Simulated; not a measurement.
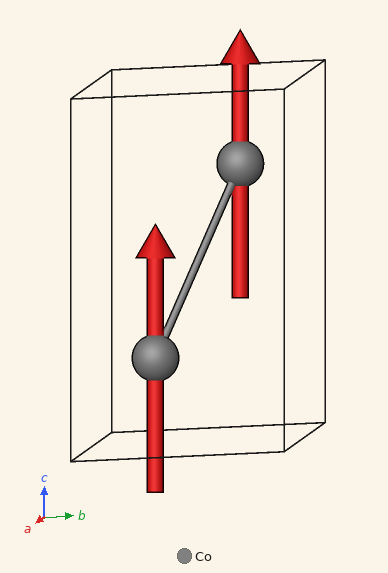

Shown here is a ball-and-stick view of the crystal, taken slightly off an axis. Lines trace the edges of the simulation cell. Arrows are the site magnetic moments above 0.25 μB; longer means larger, and red and blue are up and down (without spin-orbit coupling the axis itself is arbitrary).

This is the state reached for Co. Method used: DFT PBEsol, scalar-relativistic, plane waves, PAW. It ran with plane-wave cutoff 600 eV, Brillouin-zone sampling on a 20×20×10 mesh, Gaussian smearing of 0.05 eV, collinear spins.

Describe the spin arrangement.

Answer. Ferromagnetic (within this cell). Site moments: 2 Co +1.6 μB. The net spin moment of the whole cell is 3.2 μB.

The cell started as the standard structure of this element. The final geometry of a relaxation with DFT PBEsol, scalar-relativistic, plane waves, PAW is shown.

Time and hardware: the PBEsol cell relaxation behind this (2 atoms in its input) took 29 s on 4 threads (processor not recorded). The program was a development build.
